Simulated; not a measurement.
# Run report: KTmS2, single-point calculation (part 1 of 3)

The run: single-point calculation of KTmS2 (R-3m, 4 atoms in the cell). Method and program: DFT r2SCAN+U, scalar-relativistic, plane waves, PAW, Ueff = 2.5 eV on Tm atom 2 f.

The structure was built on a prototype by a generator; it need not be a known phase. The run did not end well. It belongs to a series of runs on one base structure; here: random orbitals: pairs, high filling. Figures and captions count atoms from 1; the log counts them from 0 in places.

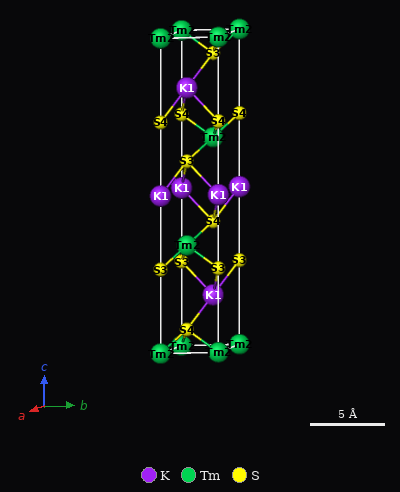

*The structure (ball-and-stick view of the cell 3 times as large as that of the calculation, set on its symmetry axes, seen slightly off an axis; atoms are numbered from 1 in the order of the input).*

The input
```yaml
crystal:
  lattice:
    - [1.99381248, 1.15112817, 7.23830013]
    - [-1.99381248, 1.15112817, 7.23830013]
    - [0.0, -2.30225634, 7.23830013]
  atoms:
    - { symbol: K, position: [0.5, 0.5, 0.5] }
    - { symbol: Tm, position: [0.0, 0.0, 0.0], spin: 2.0 }
    - { symbol: S, position: [0.2667, 0.2667, 0.2667] }
    - { symbol: S, position: [0.7333, 0.7333, 0.7333] }
basis:
  ecutwfc: 500
  ecutrho_ratio: 4
kpoints:
  mp_grid: { grid: [6, 6, 6] }
hamiltonian:
  xc: r2scan
  hubbard:
    sites:
      - { site: 1, l: f, u_eff: 2.5, starting_ns: [{ spin: up, occupation_matrix: s1up }, { spin: down, occupation_matrix: s1down }] }
    occupation_matrices:
      s1up:
        matrix:
          - [0.97, 0.0, 0.0, 0.0, 0.0, 0.0, 0.0]
          - [0.0, 0.97, 0.0, 0.0, 0.0, 0.0, 0.0]
          - [0.0, 0.0, 0.97, 0.0, 0.0, 0.0, 0.0]
          - [0.0, 0.0, 0.0, 0.97, 0.0, 0.0, 0.0]
          - [0.0, 0.0, 0.0, 0.0, 0.97, 0.0, 0.0]
          - [0.0, 0.0, 0.0, 0.0, 0.0, 0.97, 0.0]
          - [0.0, 0.0, 0.0, 0.0, 0.0, 0.0, 0.97]
      s1down:
        matrix:
          - [0.97, 0.0, 0.0, 0.0, 0.0, 0.0, 0.0]
          - [0.0, 0.97, 0.0, 0.0, 0.0, 0.0, 0.0]
          - [0.0, 0.0, 0.97, 0.0, 0.0, 0.0, 0.0]
          - [0.0, 0.0, 0.0, 0.02, 0.0, 0.0, 0.0]
          - [0.0, 0.0, 0.0, 0.0, 0.97, 0.0, 0.0]
          - [0.0, 0.0, 0.0, 0.0, 0.0, 0.02, 0.0]
          - [0.0, 0.0, 0.0, 0.0, 0.0, 0.0, 0.97]
    ns_hold: { iters: 12 }
scf:
  occupations: { method: gaussian, width: 0.05 }
  lower_state_search: "off"
  max_iter: 150
output:
  forces: true
  stress: true
  eigenvalues: true
  populations: true
  hubbard: { sites: [{ site: 1, l: f }] }
magnetization:
  spin_polarized: true
```

Hardware: 4 threads of Arm Neoverse V1, 24 GiB of memory available, shared host.

Launched with:
```bash
dft run input.yaml --threads 4 --pin off --max-ram 6144MiB --backend cpu --events-out ev --progress --plain --runs-dir out
```

Log
```
Warning: crystal.symmetry: narrowed to the stabiliser of the occupation matrices — unitary ops 12 → 4; lowered by the specified shell (site 1, l: f); largest admitted image defect 4.4e-16, smallest excluded 7.1e-1 — at a splitting's scale: the group the occupation matrices' own texture admits
basis.fft_grid_basis auto: the FFT boxes are laid along the combinations [[1, 0, -1], [0, 1, -1], [0, 0, 1]] of the cell's own vectors, 3.988, 3.988 and 7.596 Å long. The dense box has 30×30×60 points. Along the cell's own vectors, as sized, it would have 60×60×60, 4.00 times as many. Of the 12 symmetry operations that the crystal satisfies within crystal.symmetry.tolerance (time reversal apart; of a slab, those that keep its plane) the dense box along the cell's own vectors carries 12, and the one as laid loses 8 of those. basis.fft_grid_basis: typed keeps the cell's own vectors: state it where this run's energies or levels are differenced outside the engine with another run's, or held beside a run that keeps those vectors.
K: projections on atomic orbitals take those of the free atom [Ne] 3s2 3p6 4s1, of charge +0.00 (hamiltonian.pseudopotentials.projection_atoms); the dataset's partial waves leave at most 2.3e-7 of an orbital's norm unspanned inside its sphere
Tm: projections on atomic orbitals take those of the free atom [Kr 4d10] 4f13 5s2 5p6 5d0 6s2, of charge +0.00 (hamiltonian.pseudopotentials.projection_atoms); the dataset's partial waves leave at most 2.0e-4 of an orbital's norm unspanned inside its sphere
S: projections on atomic orbitals take those of the free atom [Ne] 3s2 3p4, of charge +0.00 (hamiltonian.pseudopotentials.projection_atoms); the dataset's partial waves leave at most 1.6e-7 of an orbital's norm unspanned inside its sphere
Engine: dft, aarch64-unknown-linux-gnu
Pseudopotentials: kind: paw
Pseudopotential: K, paw, valence charge 9, recommended cutoff 500 eV (meta_gga), K.paw
Pseudopotential: Tm, paw, valence charge 23, recommended cutoff 500 eV (meta_gga), Tm.paw
Pseudopotential: S, paw, valence charge 6, recommended cutoff 500 eV (meta_gga), S.paw
Functional definition: r2SCAN
  parameter k0 = 0.174
  parameter k1 = 0.065
  parameter a1 = 4.9479
  exchange = r2scan_x(k0 = k0, k1 = k1, a1 = a1)
  correlation = r2scan_c
Crystal: 4 atoms, lattice volume = 99.677 Å³
Basis set: ecut = 500 eV, 2559 PW (Γ), FFT grids on a1−a3, a2−a3, a3, exchange–correlation on 120×120×240 points (64 copies of the dense FFT grid, shifted against one another)
Bands: 28, of which v1, the nominal top of the filled ones, is band 22 counted from 1 (21 counted from 0)
Symmetry: 4 space group operations
k-points: 68 of 216
Non-local potential: K, projectors of the file, l = 0: 3, l = 1: 2, l = 2: 2
Non-local potential: Tm, projectors of the file, l = 0: 3, l = 1: 2, l = 2: 2, l = 3: 3
Non-local potential: S, projectors of the file, l = 0: 2, l = 1: 2, l = 2: 2
PAW form: soft (Blöchl's): semilocal exchange-correlation on the pseudo side does not see the compensation charge
PAW frozen core: K, regenerated for the run's functional (the file was generated under x = pbe(κ = 0.804, μ = 0.2195149727645171), c = pbe(β = 0.06672455060314922))
PAW frozen core: Tm, regenerated for the run's functional (the file was generated under x = pbe(κ = 0.804, μ = 0.2195149727645171), c = pbe(β = 0.06672455060314922))
PAW frozen core: S, regenerated for the run's functional (the file was generated under x = pbe(κ = 0.804, μ = 0.2195149727645171), c = pbe(β = 0.06672455060314922))
PAW one-centre angular grid: K, 302 points (default); XC on 160 Gauss nodes
PAW one-centre angular grid: Tm, 2702 points (default); XC on 160 Gauss nodes
PAW one-centre angular grid: S, 302 points (default); XC on 160 Gauss nodes
Initial density: superposition of atomic densities (chi_scale 0.1, normalization cell, long waves kept (reshape's long-wave potential 0.07 eV rms))
Starting moments: Σ|m| = 2 μB on 1 of 4 sites
Initial wavefunctions: pseudopotential atomic-orbital guess
Functional: x = r2scan, c = r2scan; τ floored in thin density (d = 2e-4 eV/Å³)
iter 1 solved again at ethr=1.92e-3 eV; its pass at ethr=3.10e-3 eV (dr2=8.45e-1 eV) is discarded
```

Time and hardware: the run behind this (4 atoms in its input) was stopped at its time limit after 95 s of wall time on 4 threads of Arm Neoverse V1. The machine was shared with other jobs. The program was a development build.
